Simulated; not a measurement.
# La on Ta(110): change of the work function, part 3 of 4

How does La on the hollow site change the work function of Ta(110) as the layer fills?

Plane-wave DFT, PBE, built-in PAW.

So far, work function, upper face (eV): step 2 (the clean slab) 4.77; step 3 (37 atoms, coverage 0.111 ML, cell 3x3) 2.97.

**4. Adsorbate added, k-mesh 6×6×1, coverage 0.25 ML**

System of this step: La/Ta(110). The cell holds 17 atoms: 16 Ta and 1 La. Its edges and angles: a = 5.733 Å, b = 5.733 Å, c = 28.475 Å, α = 90.0°, β = 90.0°, γ = 70.5°. Vacuum lies along c.

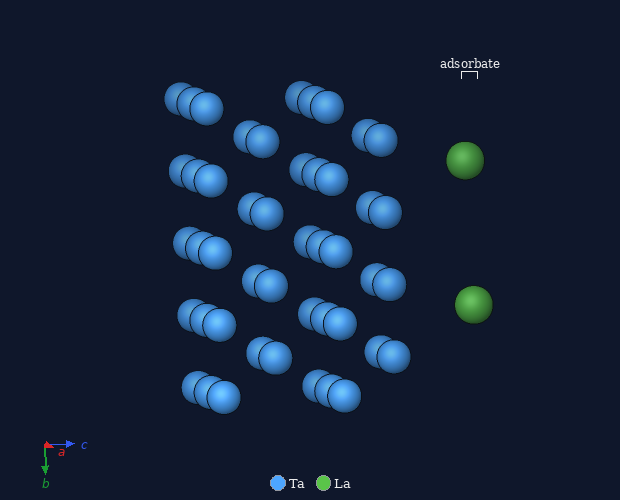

The cell of this step (tantalum blue, lanthanum green). 1×2×1 cells are drawn. Some periodic images of atoms are drawn too.

Another coverage, to see how the dipoles act on each other as their distance changes.

input.yaml

```yaml
crystal:
  lattice:
    - [4.6810468914, -3.31, 0.0]
    - [4.6810468914, 3.31, 0.0]
    - [0.0, 0.0, 28.4747478483]
  atoms:
    - { symbol: Ta, position: [0.0, 0.0, 0.3160695241] }
    - { symbol: Ta, position: [0.25, 0.25, 0.3982659832] }
    - { symbol: Ta, position: [0.0, 0.0, 0.4805466647] }
    - { symbol: Ta, position: [0.25, 0.25, 0.5595412875] }
    - { symbol: Ta, position: [0.0, 0.5, 0.3160695241] }
    - { symbol: Ta, position: [0.25, 0.75, 0.3982659832] }
    - { symbol: Ta, position: [0.0, 0.5, 0.4805466647] }
    - { symbol: Ta, position: [0.25, 0.75, 0.5595412875] }
    - { symbol: Ta, position: [0.5, 0.0, 0.3160695241] }
    - { symbol: Ta, position: [0.75, 0.25, 0.3982659832] }
    - { symbol: Ta, position: [0.5, 0.0, 0.4805466647] }
    - { symbol: Ta, position: [0.75, 0.25, 0.5595412875] }
    - { symbol: Ta, position: [0.5, 0.5, 0.3160695241] }
    - { symbol: Ta, position: [0.75, 0.75, 0.3982659832] }
    - { symbol: Ta, position: [0.5, 0.5, 0.4805466647] }
    - { symbol: Ta, position: [0.75, 0.75, 0.5595412875] }
    - { symbol: La, position: [0.42, 0.42, 0.6839304759] }
kpoints:
  mp_grid: { grid: [6, 6, 1] }
hamiltonian:
  xc: pbe
scf:
  occupations: { method: fermi_dirac, width: 0.1 }
  convergence: { dr2_threshold: 1.0e-08 }
efield:
  axis: 3
  dipole_correction: true
  ramp_position: 0.97
  ramp_width: 0.06
relax:
  f_tol: 0.02
  max_steps: 60
  constraints: [{ sites: [0, 1, 4, 5, 8, 9, 12, 13] }]
output:
  dos: { projected: true, e_range: [-8, 4] }
  write_potential: true
  write_density: true
  volumetric_format: npy
  elf: true
```

Started as:

```console
> dft run input.yaml --threads 4 --pin off --max-ram 16384MiB --backend cpu --events-out ev --progress --plain --runs-dir out
```

Numbers of over 12 decimals in the logs are rounded to 6 here.

The log of the run:

```text
La: projections on atomic orbitals take those of the free atom [Kr 4d10] 4f0 5s2 5p6 5d1 6s2, of charge +0.00 (hamiltonian.pseudopotentials.projection_atoms); the dataset's partial waves leave at most 1.9e-5 of an orbital's norm unspanned inside its sphere
[...]
Crystal: 17 atoms, lattice volume = 882.391 Å³
Basis set: ecut = 420 eV, 17315 PW (Γ), exchange–correlation on 80×80×384 points (8 copies of the dense FFT grid, shifted against one another)
Bands: 132, of which v1, the nominal top of the filled ones, is band 110 counted from 1 (109 counted from 0)
Symmetry: 2 space group operations
[...]
k-points: 13 of 36 (time reversal used)
[...]
SCF iter   1: F=—  HF=-165156.997106 eV  |F-HF|=—  |Δ(HF+E_count)|=         —  Δρ=2.80e-2  dr2=1.14e2  ethr=1.77e-3  p=0.559 e·Å  D=1.15e-1 V/Å  ΔV_dip=-3.27 eV  dr2_dipole=8.02e1  V_vac-E_F(+/−)=1.91/5.17 eV  ⟨swp⟩=16.0  Hψ=9552  notcnv=0
[...]
SCF iter  18: F=-165156.232988 eV  HF=-165156.232988 eV  |F-HF|=5.91e-9  |Δ(HF+E_count)|=  3.78e-10  Δρ=4.95e-7  dr2=6.37e-9  ethr=4.57e-12  p=0.357 e·Å  D=7.31e-2 V/Å  ΔV_dip=-2.08 eV  dr2_dipole=4.38e-10  V_vac-E_F(+/−)=2.71/4.79 eV  ⟨swp⟩=10.5  Hψ=12574  notcnv=0
SCF 1 converged in 18 iterations: F = -165156.232988 eV  dr2 = 6.37e-9
[...]
relax step   1: F+E_penalty+E_count = -165156.23298809 eV  Δ(F+E_penalty+E_count) = +0.000e0 eV  max|allowed force component| = 1.901e0 eV/Å  Δτ_max = 0.0000 Å  (18 SCF iters, accepted)
[...]
SCF iter  12: F=-165156.731661 eV  HF=-165156.731661 eV  |F-HF|=9.02e-10  |Δ(HF+E_count)|=   1.78e-9  Δρ=3.07e-7  dr2=2.50e-9  ethr=1.43e-12  p=0.379 e·Å  D=7.76e-2 V/Å  ΔV_dip=-2.21 eV  dr2_dipole=1.84e-10  V_vac-E_F(+/−)=2.57/4.78 eV  ⟨swp⟩=11.2  Hψ=12601  notcnv=0
SCF 2 converged in 12 iterations: F = -165156.731661 eV  dr2 = 2.50e-9
relax step   2: F+E_penalty+E_count = -165156.73166062 eV  Δ(F+E_penalty+E_count) = -4.987e-1 eV  max|allowed force component| = 2.021e0 eV/Å  Δτ_max = 0.1949 Å  (12 SCF iters, accepted)
[...]
SCF iter  12: F=-165157.174069 eV  HF=-165157.174069 eV  |F-HF|=3.55e-9  |Δ(HF+E_count)|=   1.72e-9  Δρ=4.58e-7  dr2=5.06e-9  ethr=1.00e-12  p=0.403 e·Å  D=8.27e-2 V/Å  ΔV_dip=-2.35 eV  dr2_dipole=2.08e-10  V_vac-E_F(+/−)=2.42/4.77 eV  ⟨swp⟩=10.8  Hψ=11952  notcnv=0
SCF 3 converged in 12 iterations: F = -165157.174069 eV  dr2 = 5.06e-9
[...]
relax step   3: F+E_penalty+E_count = -165157.17406942 eV  Δ(F+E_penalty+E_count) = -4.424e-1 eV  max|allowed force component| = 1.926e0 eV/Å  Δτ_max = 0.1950 Å  (12 SCF iters, accepted)
[...]
relax step   4: F+E_penalty+E_count = -165157.54348394 eV  Δ(F+E_penalty+E_count) = -3.694e-1 eV  max|allowed force component| = 1.514e0 eV/Å  Δτ_max = 0.1950 Å  (11 SCF iters, accepted)
[...]
relax step   5: F+E_penalty+E_count = -165157.77042361 eV  Δ(F+E_penalty+E_count) = -2.269e-1 eV  max|allowed force component| = 7.061e-1 eV/Å  Δτ_max = 0.1907 Å  (10 SCF iters, accepted)
[...]
relax step   6: F+E_penalty+E_count = -165157.85759295 eV  Δ(F+E_penalty+E_count) = -8.717e-2 eV  max|allowed force component| = 2.398e-1 eV/Å  Δτ_max = 0.2000 Å  (9 SCF iters, accepted)
[...]
relax step   7: F+E_penalty+E_count = -165157.89038207 eV  Δ(F+E_penalty+E_count) = -3.279e-2 eV  max|allowed force component| = 2.112e-1 eV/Å  Δτ_max = 0.2000 Å  (10 SCF iters, accepted)
[...]
relax step   8: F+E_penalty+E_count = -165157.91560775 eV  Δ(F+E_penalty+E_count) = -2.523e-2 eV  max|allowed force component| = 5.916e-2 eV/Å  Δτ_max = 0.1957 Å  (10 SCF iters, accepted)
[...]
relax step   9: F+E_penalty+E_count = -165157.92318029 eV  Δ(F+E_penalty+E_count) = -7.573e-3 eV  max|allowed force component| = 1.594e-2 eV/Å  Δτ_max = 0.1850 Å  (10 SCF iters, accepted)
SCF iter   1: F=—  HF=-165157.925107 eV  |F-HF|=—  |Δ(HF+E_count)|=         —  Δρ=8.21e-4  dr2=1.42e-2  ethr=9.30e-5  p=0.410 e·Å  D=8.40e-2 V/Å  ΔV_dip=-2.39 eV  dr2_dipole=9.01e-7  V_vac-E_F(+/−)=2.38/4.77 eV  ⟨swp⟩=3.6  Hψ=3061  notcnv=0
[...]
SCF iter   8: F=-165157.923554 eV  HF=-165157.923554 eV  |F-HF|=2.04e-10  |Δ(HF+E_count)|=   2.79e-8  Δρ=3.61e-7  dr2=4.12e-9  ethr=4.57e-12  p=0.410 e·Å  D=8.41e-2 V/Å  ΔV_dip=-2.39 eV  dr2_dipole=7.29e-10  V_vac-E_F(+/−)=2.38/4.77 eV  ⟨swp⟩=10.4  Hψ=14044  notcnv=0
SCF 10 converged in 8 iterations: F = -165157.923554 eV  dr2 = 4.12e-9
relax step  10: F+E_penalty+E_count = -165157.92355414 eV  Δ(F+E_penalty+E_count) = -3.738e-4 eV  max|allowed force component| = 1.851e-2 eV/Å  Δτ_max = 0.0583 Å  (8 SCF iters, accepted)
[...]
SCF converged after 8 iterations
Free energy (F): -165157.923554 eV
[...]
Internal energy: -165157.158590 eV  (E = F + TS)
E sigma→0 (E₀):  -165157.541072 eV
Entropy (-TS):   -0.764964 eV (-44.998 meV/atom)
Fermi energy:    4.501559 eV
Dipole field:    D = 0.084075 V/Å  (p = 0.409982 e·Å, saw-weighted, corrected)
Work function:   Φ+ = 2.3775 eV   Φ− = 4.7715 eV
[...]
--- Forces (eV/Å), atoms counted from 1 ---
  atom   1  Ta    -0.00105627     0.00000000     0.44372232
  atom   2  Ta    -0.01104942     0.00000000    -0.42942408
  atom   3  Ta     0.00346626    -0.00000000    -0.01664953
  atom   4  Ta     0.00854051     0.00000000     0.00378431
  atom   5  Ta    -0.00006178    -0.00057618     0.43426817
  atom   6  Ta     0.00152170    -0.01943473    -0.42216273
  atom   7  Ta    -0.00857479     0.00801200    -0.00179535
  atom   8  Ta     0.00176776    -0.00606906     0.01450651
  atom   9  Ta    -0.00006178     0.00057618     0.43426817
  atom  10  Ta     0.00152170     0.01943473    -0.42216273
  atom  11  Ta    -0.00857479    -0.00801200    -0.00179535
  atom  12  Ta     0.00176776     0.00606906     0.01450651
  atom  13  Ta     0.00094138    -0.00000000     0.38732454
  atom  14  Ta     0.01513742    -0.00000000    -0.42462328
  atom  15  Ta    -0.01223009     0.00000000     0.00161600
  atom  16  Ta     0.01233637    -0.00000000    -0.01851476
  atom  17  La    -0.00543015    -0.00000000     0.00315136
  max |Σ_I F_I| component: 3.82e-5 eV/Å
--- Band table (eV; the first three rows and the last of 13) ---
  k-point 0: bands = [... 106 lower, 4.7343, 4.8765, 4.9772, 5.0003, 5.0785, 5.1166, 5.1521, 5.3377, ... 18 higher]
  k-point 1: bands = [... 106 lower, 4.5458, 4.7469, 4.7782, 4.8504, 4.8745, 4.9681, 5.1059, 5.1780, ... 18 higher]
  k-point 2: bands = [... 106 lower, 4.2244, 4.2805, 4.3103, 4.4375, 4.4767, 4.5093, 4.5724, 4.6259, ... 18 higher]
  k-point 12: bands = [... 106 lower, 4.4669, 4.5272, 4.5734, 4.6347, 4.6443, 4.6744, 4.8350, 4.8561, ... 18 higher]
--- Relaxed structure (10 steps of the walk, 10 accepted, 0 SCFs on fresh bases) ---
  F+E_penalty+E_count = -165157.92355414 eV   max|allowed force component| = 1.851e-2 eV/Å
  atoms:
    - { symbol: Ta, position: [0.0, 0.0, 0.316070] }
    - { symbol: Ta, position: [0.25, 0.25, 0.398266] }
    - { symbol: Ta, position: [2.2811952277811133e-5, 2.2811952277811133e-5, 0.480561] }
    - { symbol: Ta, position: [0.255040, 0.255040, 0.562763] }
    - { symbol: Ta, position: [-5.551115123125783e-17, 0.5, 0.316070] }
    - { symbol: Ta, position: [0.25, 0.75, 0.398266] }
    - { symbol: Ta, position: [0.000273447, 0.499956, 0.481077] }
    - { symbol: Ta, position: [0.244809, 0.754945, 0.559505] }
    - { symbol: Ta, position: [0.5, -5.551115123125783e-17, 0.316070] }
    - { symbol: Ta, position: [0.75, 0.25, 0.398266] }
    - { symbol: Ta, position: [0.499956, 0.000273447, 0.481077] }
    - { symbol: Ta, position: [0.754945, 0.244809, 0.559505] }
    - { symbol: Ta, position: [0.5, 0.5, 0.316070] }
    - { symbol: Ta, position: [0.75, 0.75, 0.398266] }
    - { symbol: Ta, position: [0.500192, 0.500192, 0.479811] }
    - { symbol: Ta, position: [0.744570, 0.744570, 0.562778] }
    - { symbol: La, position: [0.500811, 0.500811, 0.648226] }
```

It took 11 min on 4 threads of Arm Neoverse V1, shared host; peak memory 3.2 GiB.

Step by step:

```
step  energy less that of the first step (eV)  largest force component (eV/Å)
   1                                   0.0000                          1.9013
   2                                  -0.4987                          2.0209
   3                                  -0.9411                          1.9264
   4                                  -1.3105                          1.5140
   5                                  -1.5374                          0.7061
   6                                  -1.6246                          0.2398
   7                                  -1.6574                          0.2112
   8                                  -1.6826                          0.0592
   9                                  -1.6902                          0.0159
  10                                  -1.6906                          0.0185
```

The run keeps the 2 symmetry operations that it works with, so distortions that break them were not tested.

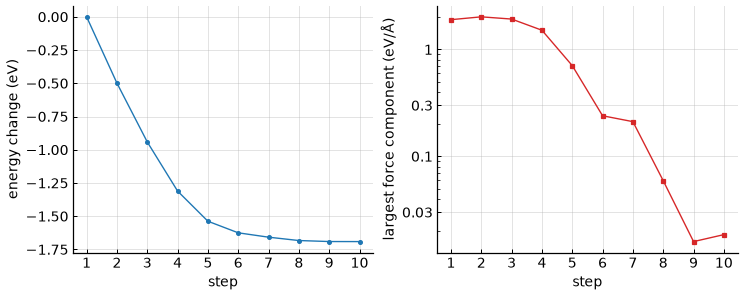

Energy and largest force along the relaxation.

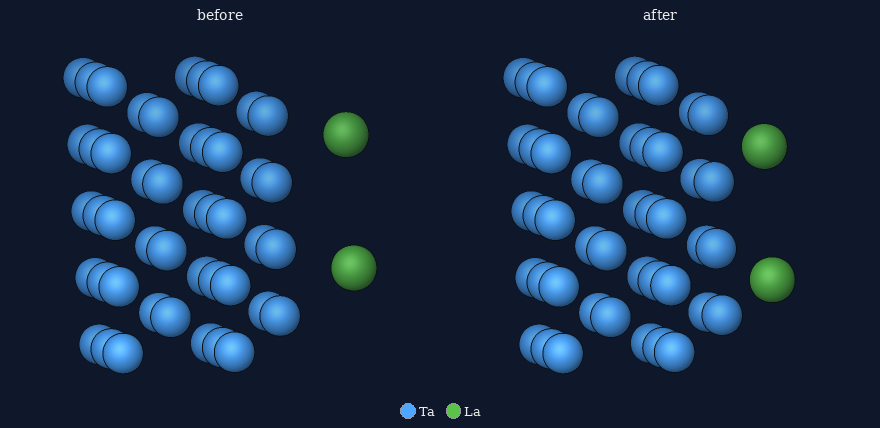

The structure before and after the relaxation, drawn at the same scale.

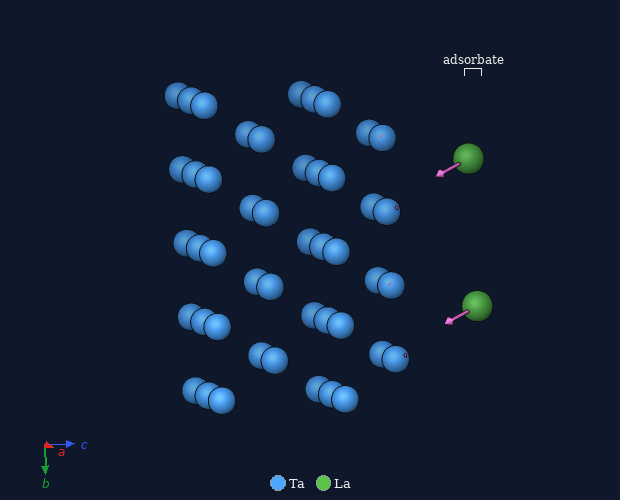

Displacements in the relaxation, scaled; the longest in the cell stands for 1.27 Å. 1×2×1 cells are drawn. Some periodic images of atoms are drawn too.

The atoms that moved most (Å):

| atom | dx | dy | dz | length |
| --- | --- | --- | --- | --- |
| La17 | 0.757 | 0.000 | -1.017 | 1.267 |
| Ta16 | -0.051 | 0.000 | 0.092 | 0.105 |
| Ta4 | 0.047 | 0.000 | 0.092 | 0.103 |
| Ta12 | -0.001 | -0.034 | -0.001 | 0.034 |
| Ta8 | -0.001 | 0.034 | -0.001 | 0.034 |
| Ta15 | 0.002 | 0.000 | -0.021 | 0.021 |
| Ta7 | 0.001 | -0.001 | 0.015 | 0.015 |
| Ta11 | 0.001 | 0.001 | 0.015 | 0.015 |

Final coordinates:

```cif
data_structure
_symmetry_space_group_name_H-M 'P 1'
_symmetry_Int_Tables_number 1
_cell_length_a 5.7331
_cell_length_b 5.7331
_cell_length_c 28.4747
_cell_angle_alpha 90.000
_cell_angle_beta 90.000
_cell_angle_gamma 70.529
_cell_volume 882.39
loop_
_atom_site_label
_atom_site_type_symbol
_atom_site_fract_x
_atom_site_fract_y
_atom_site_fract_z
_atom_site_occupancy
Ta1 Ta 0.00000 0.00000 0.31607 1
Ta2 Ta 0.25000 0.25000 0.39827 1
Ta3 Ta 0.00002 0.00002 0.48056 1
Ta4 Ta 0.25504 0.25504 0.56276 1
Ta5 Ta 0.00000 0.50000 0.31607 1
Ta6 Ta 0.25000 0.75000 0.39827 1
Ta7 Ta 0.00027 0.49996 0.48108 1
Ta8 Ta 0.24481 0.75495 0.55950 1
Ta9 Ta 0.50000 0.00000 0.31607 1
Ta10 Ta 0.75000 0.25000 0.39827 1
Ta11 Ta 0.49996 0.00027 0.48108 1
Ta12 Ta 0.75495 0.24481 0.55950 1
Ta13 Ta 0.50000 0.50000 0.31607 1
Ta14 Ta 0.75000 0.75000 0.39827 1
Ta15 Ta 0.50019 0.50019 0.47981 1
Ta16 Ta 0.74457 0.74457 0.56278 1
La17 La 0.50081 0.50081 0.64823 1
```

Numbers from this step:

| Quantity | Value |
| --- | --- |
| energy at zero smearing | -165157.5411 eV |
| work function, upper face | 2.377 eV |
| work function, lower face | 4.771 eV |
| dipole along the normal | 0.4100 e·Å |
| step between the vacuum levels | -2.394 eV |

Running mean over 2.341 Å of the planar mean; the ramp of the sawtooth is left out. Electron's electrostatic potential energy less the Fermi level against z:

| z (Å) | electron's electrostatic potential energy less the Fermi level (eV) |
| --- | --- |
| 4 | 4.77 |
| 5 | 4.75 |
| 6 | 4.58 |
| 7 | 2.93 |
| 8 | -5.21 |
| 9 | -10.1 |
| 10 | -10.0 |
| 11 | -9.98 |
| 12 | -9.96 |
| 13 | -9.97 |
| 14 | -10.2 |
| 15 | -10.5 |
| 16 | -10.1 |
| 17 | -6.45 |
| 18 | -1.72 |
| 19 | -1.23 |
| 20 | 0.802 |
| 21 | 2.10 |
| 22 | 2.33 |
| 23 | 2.37 |
| 24 | 2.38 |
| 25 | 2.38 |

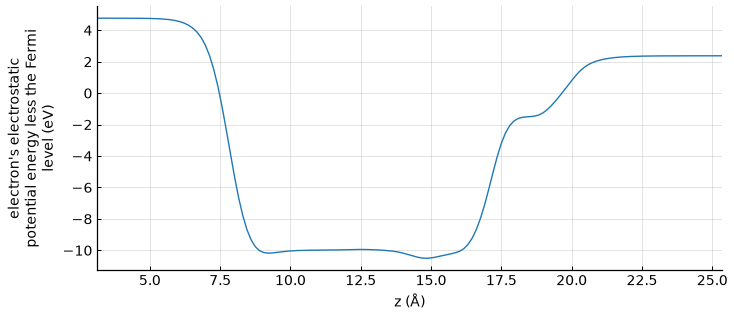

Electron's electrostatic potential energy less the Fermi level against z.

(Continued in part 4 of 4.)

[Logs are printed without paths, hosts, clocks, repeated set-up lines and the standing remarks that a program may print on its own settings, such as how far it seeks lower states.]

[Hosts, paths, dates, database ids (printed as entryN), source tags and the programs' standing remarks are cut or masked in the printed files.]

[Maps of the electrostatic potential energy from the program leave out the sawtooth potential of an applied field or a dipole correction, so their vacuum need not be flat; planar profiles and work functions include it.]
